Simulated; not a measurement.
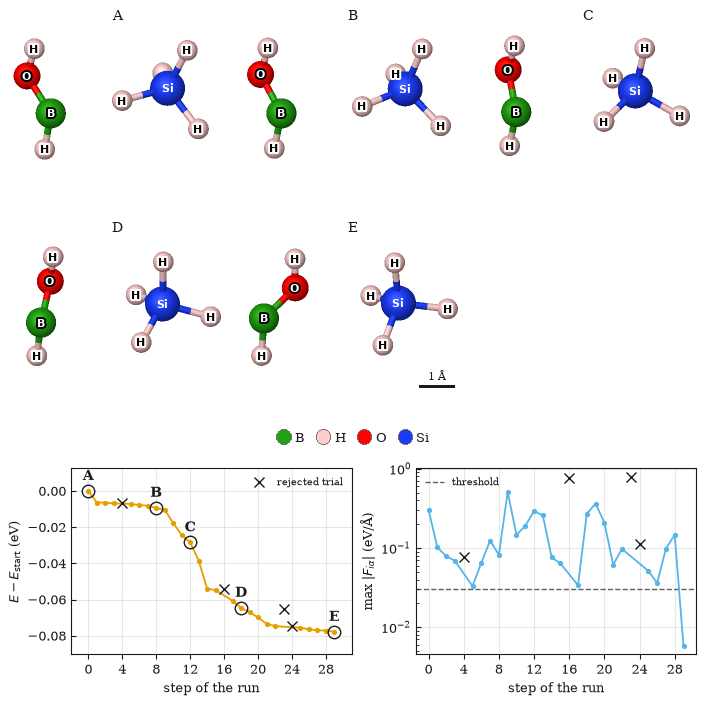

Frames of a relaxation of BSiH$_{6}$O (multiplicity 2), marked on the history of the run. The picture is a ball-and-stick view, seen at a tilt.

The run was meant to prepare an end point of a later path (reaction) calculation, from a guessed geometry; whether the relaxed structure still is that end point isn't judged here.

Level of theory: UKS B3LYP-D4/6-31G* in the program. Settings: collinear spin; force threshold 0.03 eV/Å; at most 50 steps.

Q: Describe the path.

A: Over 25 accepted moves (29 points after the start) the energy falls by 0.078 eV. Largest force component: 0.3 eV/Å at the start, 0.0058 eV/Å at the end. The line search rejected the trial steps at points 4, 16, 23, 24 of the run, counted from 0. The largest move after the best rigid fit is that of an H atom, 1.25 Å. Largest moves by element: H 1.25 Å, O 0.98 Å, B 0.68 Å, Si 0.20 Å. Among the contacts that change: H–Si 1.470 → 1.483 Å. From step 0 to 8: H atoms move most (0.24 Å), energy −0.009 eV. From step 8 to 12: an H atom moves most (0.57 Å), energy −0.019 eV. From step 12 to 18: the O atom moves most (0.36 Å), energy −0.036 eV. From step 18 to 29: the B atom moves most (0.38 Å), energy −0.013 eV.

Limits of the set-up: the start holds two separate molecules, 2.4 Å apart at their closest, whose relative position is a soft coordinate.

Timing: the B3LYP-D4/6-31G* relaxation behind this (9 atoms in its input) took 79 s on one thread of Arm Neoverse V2, with a peak memory of 0.15 GiB. Command: `dft run input.yaml --threads 1 --pin off --max-ram 2048MiB --backend cpu --events-out ev --progress --plain --runs-dir out`. The host was shared, and the program was a development build.
